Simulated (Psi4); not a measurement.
# Single-point calculation of CH4BFOSi

System: CH4BFOSi.
Method: B3LYP/def2-TZVPP, RKS (Psi4 1.11).

The geometry comes from this level: PBE0-D4/def2-TZVP.

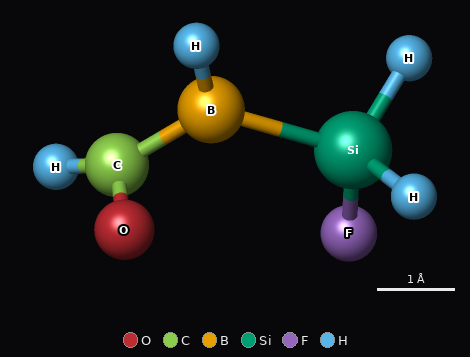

*The structure as given in the input (ball-and-stick view, seen at an oblique angle).*

Bond lengths as drawn: B–C 1.52 Å, B–H 1.20 Å, B–Si 2.00 Å, C–H 1.10 Å, C–O 1.23 Å, F–Si 1.61 Å and H–Si 1.49 Å.

## Input (input.dat)
```
memory 1.6 GB

molecule {
  O     -0.789500     0.780400     1.703800
  C     -0.128300     1.442100     0.910400
  B      0.628100     0.188700     0.495800
  Si    -0.077200    -1.007600    -0.945000
  F     -1.360800    -0.349200    -1.659700
  H     -0.262400     2.525000     0.778500
  H      1.608700    -0.084900     1.121700
  H      0.964000    -1.202600    -1.991900
  H     -0.494200    -2.338100    -0.430900
  symmetry c1
}

set {
  basis     def2-TZVPP
  reference rks
  scf_type  df
  guess     sad
}

energy('b3lyp')
```

Machine: 1 thread of Intel Xeon (Granite Rapids), 16 GiB of memory available, shared host.

Command:
```bash
psi4 input.dat output.dat -n 1
```

## Output
```
Psi4 1.11 release

   => Loading Basis Set <=

    Name: DEF2-TZVPP
    Role: ORBITAL
    Keyword: BASIS

         ---------------------------------------------------------
                                   SCF
                              RKS Reference
                        1 Threads,   1525 MiB Core
         ---------------------------------------------------------

  ==> Geometry <==

    Molecular point group: c1
    Full point group: C1

    Geometry (in Angstrom), charge = 0, multiplicity = 1:

       Center              X                  Y                   Z               Mass
    ------------   -----------------  -----------------  -----------------  -----------------
         O           -0.418042834792     0.825593646204     1.868904379883    15.994914619570
         C            0.243157165208     1.487293646204     1.075504379883    12.000000000000
         B            0.999557165208     0.233893646204     0.660904379883    11.009305360000
         SI           0.294257165208    -0.962406353796    -0.779895620117    27.976926534650
         F           -0.989342834792    -0.304006353796    -1.494595620117    18.998403162730
         H            0.109057165208     2.570193646204     0.943604379883     1.007825032230
         H            1.980157165208    -0.039706353796     1.286804379883     1.007825032230
         H            1.335457165208    -1.157406353796    -1.826795620117     1.007825032230
         H           -0.122742834792    -2.292906353796    -0.265795620117     1.007825032230

  Running in c1 symmetry.

  Rotational constants: A =      0.26599  B =      0.07895  C =      0.06915 [cm^-1]
  Rotational constants: A =   7974.16956  B =   2366.78072  C =   2073.20808 [MHz]
  Nuclear repulsion =  199.769579492095943

  Charge       = 0
  Multiplicity = 1
  Electrons    = 46
  Nalpha       = 23
  Nbeta        = 23

  ==> Algorithm <==

  SCF Algorithm Type is DF.
  DIIS enabled.
  MOM disabled.
  Fractional occupation disabled.
  Guess Type is SAD.
  Energy threshold   = 1.00e-06
  Density threshold  = 1.00e-06
  Integral threshold = 1.00e-12

  ==> Primary Basis <==

  Basis Set: DEF2-TZVPP
    Blend: DEF2-TZVPP
    Number of shells: 82
    Number of basis functions: 222
    Number of Cartesian functions: 252
    Spherical Harmonics?: true
    Max angular momentum: 3

  ==> DFT Potential <==

   => LibXC <=

    Version 7.1.2

   => Composite Functional: B3LYP <=

    B3LYP Hyb-GGA Exchange-Correlation Functional

    Deriv               =              1
    GGA                 =           TRUE
    Meta                =          FALSE

    Exchange Hybrid     =           TRUE
    MP2 Hybrid          =          FALSE

   => Exchange Functionals <=

    0.0800   Slater exchange
    0.7200         Becke 88

   => Exact (HF) Exchange <=

    0.2000               HF

   => Correlation Functionals <=

    0.1900   Vosko, Wilk & Nusair (VWN5_RPA)
    0.8100   Lee, Yang & Parr

   => LibXC Density Thresholds  <==

    XC_HYB_GGA_XC_B3LYP:  1.00E-15

   => Molecular Quadrature <=

    Radial Scheme          =       TREUTLER
    Pruning Scheme         =           NONE
    Nuclear Scheme         =       TREUTLER

    Blocking Scheme        =         OCTREE
    BS radius alpha        =              1
    Pruning alpha          =              1
    Radial Points          =             75
    Spherical Points       =            302
    Total Points           =         194807
    Total Blocks           =           1512
    Max Points             =            256
    Max Functions          =            216
    Weights Tolerance      =       1.00E-15

   => Loading Basis Set <=

    Name: (DEF2-TZVPP AUX)
    Role: JKFIT
    Keyword: DF_BASIS_SCF

  ==> Integral Setup <==

  DFHelper Memory: AOs need 0.185 GiB; user supplied 0.268 GiB.
  SCF_SUBTYPE=INCORE selected. In-core MEM_DF algorithm will be used.
  Using in-core AOs.

  ==> MemDFJK: Density-Fitted J/K Matrices <==

    J tasked:                   Yes
    K tasked:                   Yes
    wK tasked:                   No
    Memory [MiB]:               274
    Algorithm:                 Core
    Schwarz Cutoff:           1E-12
    Mask sparsity (%):       6.6594
    Fitting Condition:        1E-10

   => Auxiliary Basis Set <=

  Basis Set: (DEF2-TZVPP AUX)
    Blend: DEF2-UNIVERSAL-JKFIT
    Number of shells: 162
    Number of basis functions: 504
    Number of Cartesian functions: 599
    Spherical Harmonics?: true
    Max angular momentum: 4

  Cached 100.0% of DFT collocation blocks in 0.849 [GiB].

  Minimum eigenvalue in the overlap matrix is 4.3114171469E-04.
  Reciprocal condition number of the overlap matrix is 5.8512422075E-05.
    Using symmetric orthogonalization.

  ==> Pre-Iterations <==

  SCF Guess: Superposition of Atomic Densities via on-the-fly atomic UHF (no occupation information).

   -------------------------
    Irrep   Nso     Nmo
   -------------------------
     A        222     222
   -------------------------
    Total     222     222
   -------------------------

  ==> Iterations <==

                           Total Energy        Delta E     RMS |[F,P]|

   @DF-RKS iter SAD:  -529.30782197072369   -5.29308e+02   0.00000e+00
   @DF-RKS iter   1:  -529.85568117944570   -5.47859e-01   3.21599e-03 DIIS/ADIIS
   @DF-RKS iter   2:  -529.71108786557431    1.44593e-01   4.33917e-03 DIIS/ADIIS
   @DF-RKS iter   3:  -530.02718872676201   -3.16101e-01   1.39629e-03 DIIS/ADIIS
   @DF-RKS iter   4:  -530.06354389867772   -3.63552e-02   4.01340e-04 DIIS/ADIIS
   @DF-RKS iter   5:  -530.06605464160009   -2.51074e-03   1.43139e-04 DIIS/ADIIS
   @DF-RKS iter   6:  -530.06636328222578   -3.08641e-04   3.30186e-05 DIIS
   @DF-RKS iter   7:  -530.06638794086109   -2.46586e-05   5.70818e-06 DIIS
   @DF-RKS iter   8:  -530.06638855453230   -6.13671e-07   1.89065e-06 DIIS
   @DF-RKS iter   9:  -530.06638865180525   -9.72730e-08   3.80631e-07 DIIS
  Energy and wave function converged.

  ==> Post-Iterations <==

   Electrons on quadrature grid:
      Ntotal   =   45.9999947963 ; deviation = -5.204e-06

    Orbital Energies [Eh]
    ---------------------

    Doubly Occupied:

       1A    -66.135343     2A    -24.667535     3A    -19.187789
       4A    -10.285349     5A     -6.768612     6A     -5.295125
       7A     -3.655157     8A     -3.652291     9A     -3.651612
      10A     -1.181910    11A     -1.106305    12A     -0.646936
      13A     -0.583997    14A     -0.546866    15A     -0.485020
      16A     -0.460212    17A     -0.451017    18A     -0.445881
      19A     -0.434072    20A     -0.394162    21A     -0.344297
      22A     -0.305833    23A     -0.292448

    Virtual:

      24A     -0.079759    25A     -0.059351    26A     -0.006194
      27A      0.048663    28A      0.053938    29A      0.063747
      30A      0.085104    31A      0.100713    32A      0.116714
      33A      0.127750    34A      0.135102    35A      0.153776
      36A      0.168139    37A      0.182009    38A      0.205193
      39A      0.230835    40A      0.246346    41A      0.257879
      42A      0.284741    43A      0.291329    44A      0.304579
      45A      0.330125    46A      0.345555    47A      0.373706
      48A      0.387201    49A      0.400815    50A      0.423528
      51A      0.452610    52A      0.476989    53A      0.497282
      54A      0.520169    55A      0.539205    56A      0.545169
      57A      0.564971    58A      0.585878    59A      0.599870
      60A      0.639175    61A      0.655407    62A      0.661078
      63A      0.675564    64A      0.698231    65A      0.727970
      66A      0.749896    67A      0.785883    68A      0.808321
      69A      0.826223    70A      0.830462    71A      0.869401
      72A      0.877474    73A      0.891960    74A      0.907503
      75A      0.927096    76A      0.961187    77A      0.972522
      78A      0.989225    79A      0.996904    80A      1.011402
      81A      1.018164    82A      1.084829    83A      1.115471
      84A      1.122046    85A      1.129861    86A      1.140203
      87A      1.178623    88A      1.242565    89A      1.285940
      90A      1.303542    91A      1.317246    92A      1.319784
      93A      1.357028    94A      1.375665    95A      1.391877
      96A      1.415301    97A      1.444483    98A      1.460054
      99A      1.509648   100A      1.541938   101A      1.563712
     102A      1.580727   103A      1.594524   104A      1.658953
     105A      1.694879   106A      1.707338   107A      1.813250
     108A      1.862761   109A      1.872165   110A      1.900766
     111A      1.938937   112A      1.998547   113A      2.021095
     114A      2.056698   115A      2.085771   116A      2.097565
     117A      2.136836   118A      2.145507   119A      2.177535
     120A      2.224153   121A      2.264178   122A      2.308035
     123A      2.324405   124A      2.373599   125A      2.419966
     126A      2.445254   127A      2.478576   128A      2.543021
     129A      2.605808   130A      2.628545   131A      2.674905
     132A      2.746543   133A      2.795789   134A      2.851553
     135A      2.889145   136A      2.940954   137A      2.984562
     138A      3.013297   139A      3.105062   140A      3.150241
     141A      3.174698   142A      3.200521   143A      3.217681
     144A      3.251264   145A      3.289418   146A      3.305329
     147A      3.317995   148A      3.345318   149A      3.380323
     150A      3.425902   151A      3.477051   152A      3.489649
     153A      3.499334   154A      3.534435   155A      3.549629
     156A      3.603016   157A      3.630480   158A      3.651937
     159A      3.671969   160A      3.685350   161A      3.731549
     162A      3.743390   163A      3.767722   164A      3.818865
     165A      3.873306   166A      3.918715   167A      3.947827
     168A      3.961206   169A      3.977070   170A      4.033456
     171A      4.071183   172A      4.099584   173A      4.173162
     174A      4.195821   175A      4.247628   176A      4.342405
     177A      4.439682   178A      4.492529   179A      4.511654
     180A      4.522005   181A      4.582671   182A      4.679384
     183A      4.723744   184A      4.793441   185A      4.824402
     186A      4.970319   187A      5.024587   188A      5.143367
     189A      5.158045   190A      5.200042   191A      5.218452
     192A      5.386934   193A      5.557887   194A      5.672746
     195A      6.001523   196A      6.227903   197A      6.354089
     198A      6.374834   199A      6.450370   200A      6.529871
     201A      6.581094   202A      6.734113   203A      6.747437
     204A      6.871077   205A      6.873427   206A      6.898384
     207A      6.902200   208A      6.955716   209A      6.976381
     210A      7.000078   211A      7.026157   212A      7.352291
     213A      8.335738   214A      8.343948   215A      8.615423
     216A      8.621240   217A      8.907216   218A     12.056737
     219A     14.910966   220A     23.166212   221A     43.647810
     222A     56.947296

    Final Occupation by Irrep:
              A
    DOCC [    23 ]
    NA   [    23 ]
    NB   [    23 ]

  @DF-RKS Final Energy:  -530.06638865180525

   => Energetics <=

    Nuclear Repulsion Energy =            199.7695794920959429
    One-Electron Energy =               -1128.2241644812177128
    Two-Electron Energy =                 439.5809453684450432
    DFT Exchange-Correlation Energy =     -41.1927490311285425
    Empirical Dispersion Energy =           0.0000000000000000
    VV10 Nonlocal Energy =                  0.0000000000000000
    Total Energy =                       -530.0663886518052550

Computation Completed

Properties will be evaluated at   0.000000,   0.000000,   0.000000 [a0]

Properties computed using the SCF density matrix

 Multipole Moments:

 ------------------------------------------------------------------------------------
     Multipole            Electronic (a.u.)      Nuclear  (a.u.)        Total (a.u.)
 ------------------------------------------------------------------------------------

 L = 1.  Multiply by 2.5417464519 to convert [e a0] to [Debye]
 Dipole X            :         -2.4496115            3.0799316            0.6303200
 Dipole Y            :          1.4186220           -0.8155912            0.6030308
 Dipole Z            :         -0.8535117            0.9008352            0.0473235
 Magnitude           :                                                    0.8736069

 ------------------------------------------------------------------------------------

	total time  =         11 seconds =       0.18 minutes

    Psi4 run time: 0:00:11.04
```

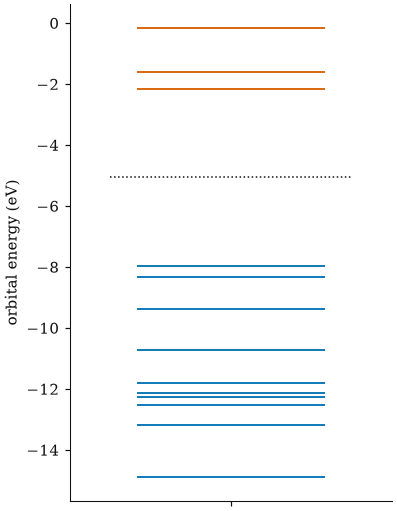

*Orbital energies near the frontier; the dotted line parts filled from empty levels, and levels within 0.02 eV of each other stand side by side.*

Highest filled −7.96 eV, lowest empty −2.17 eV, 5.79 eV apart.

## Key numbers

```json
{"quantity": "outcome", "value": "converged"}
{"quantity": "total energy", "value": "−530.066389 hartree"}
{"quantity": "basis functions", "value": "222"}
{"quantity": "HOMO", "value": "−7.96 eV"}
{"quantity": "LUMO", "value": "−2.17 eV"}
{"quantity": "dipole moment", "value": "2.22 D"}
{"quantity": "wall time", "value": "12 s"}
{"quantity": "peak memory", "value": "1.3 GiB"}
```
